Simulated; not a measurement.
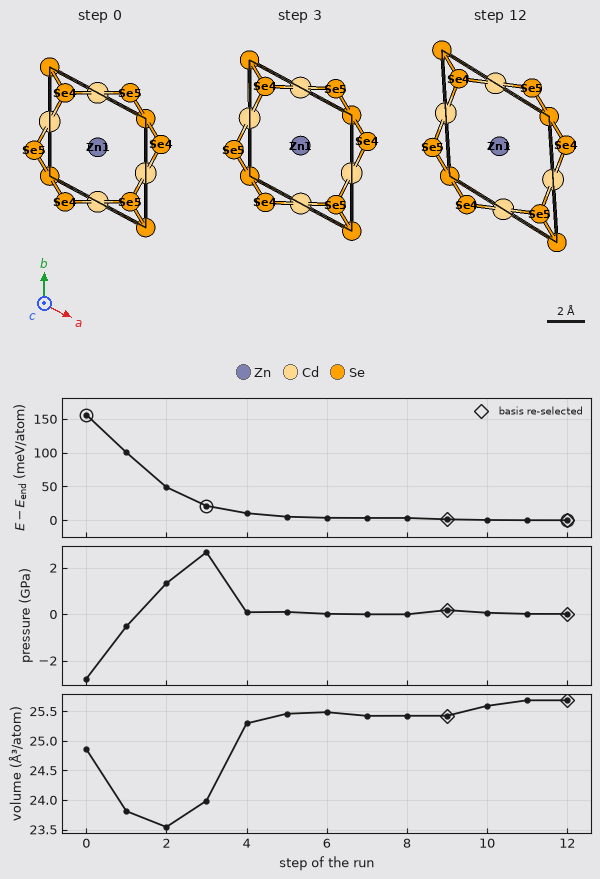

Frames of a relaxation of a crystal of ZnCd$_{2}$Se$_{3}$ (built on the CeAl2Cu3-65 type type), marked on the history of the run. The picture is a ball-and-stick view of the cell of the calculation, seen along the c axis.

Level of theory: DFT, PBEsol, plane waves, PAW.

The input:
```yaml
crystal:
  lattice:
    - [3.05537128, -5.10971975, 0.0]
    - [3.05537128, 5.10971975, 0.0]
    - [0.0, 0.0, 4.77747301]
  atoms:
    - { symbol: Zn, position: [0.5, 0.5, 0.0] }
    - { symbol: Cd, position: [0.0, 0.5, 0.5] }
    - { symbol: Cd, position: [0.5, 0.0, 0.5] }
    - { symbol: Se, position: [0.16106691, 0.83893309, 0.0] }
    - { symbol: Se, position: [0.83893309, 0.16106691, 0.0] }
    - { symbol: Se, position: [0.0, 0.0, 0.5] }
kpoints:
  mp_grid: { grid: [4, 4, 4] }
hamiltonian:
  xc: pbesol
scf:
  occupations: { method: fermi_dirac, width: 0.03 }
relax:
  f_tol: 0.01
  cell: {}
  max_steps: 120
```

Run as
```bash
dft run input.yaml --threads 2 --pin off --max-ram 2211MiB --backend cpu --events-out ev --progress --plain --runs-dir out
```

### Describe the path.

Over 10 accepted moves (12 points after the start) the energy falls by 156 meV per atom. The largest force component goes from 0.03 to 0.0041 eV/Å. The pressure goes from −2.78 to 0.01 GPa. At 2 points the geometry stayed and the basis and grid were re-selected for the new cell (energy shift of 2.0 meV per atom at most each time). The largest moves relative to the cell, 0.16 Å, are those of Se4 and Se5. Se5 goes along [1 −1 0]. Cd and Zn stay in place. The volume changes by +3.3 %, with a = b 5.954 → 6.893 Å (+15.8 %), c 4.777 → 3.975 Å (−16.8 %), γ 118.2° → 125.3°. Near-neighbour distances that change, for instance: Cd2–Se6 2.977 → 3.447 Å, Se4–Se5 3.292 → 3.634 Å, Se4–Se6 2.901 → 2.693 Å, Cd2–Se4 2.978 → 2.829 Å. Among the angles between lasting bonds that change: Se4–Cd3–Se5 73.3° → 90.7°, Cd2–Se4–Cd2 106.7° → 89.3°, Se4–Cd3–Se4 106.7° → 89.3°. The space group stays Cmmm (No. 65). Cost: 2.6 min on 2 threads of Arm Neoverse N1, with other jobs on the host, peak memory 0.54 GiB. Energy changes below include the shifts from bases selected anew. From step 0 to 3: Se atoms move most (0.07 Å), volume −3.5 %, energy −135 meV per atom. From step 3 to 12: Se atoms move most (0.07 Å), volume +7.1 %, energy −21.3 meV per atom.

```
step  E − E(0), meV/atom  largest force component, eV/Å  pressure, GPa  volume, Å³/atom                      note
   0                0.00                         0.0295          -2.78           24.862                          
   1              -55.96                         0.0496          -0.53           23.812                          
   2             -107.45                         0.1510           1.33           23.543                          
   3             -135.19                         0.2313           2.67           23.988                          
   4             -146.04                         0.2219           0.09           25.295                          
   5             -151.26                         0.0805           0.10           25.459                          
   6             -152.91                         0.0378           0.02           25.486                          
   7             -153.11                         0.0158           0.00           25.424                          
   8             -153.12                         0.0037           0.00           25.425                          
   9             -155.14                         0.0037           0.18           25.425  same geometry, new basis
  10             -156.13                         0.0045           0.06           25.592                          
  11             -156.43                         0.0041           0.02           25.687                          
  12             -156.46                         0.0041           0.01           25.687  same geometry, new basis
```
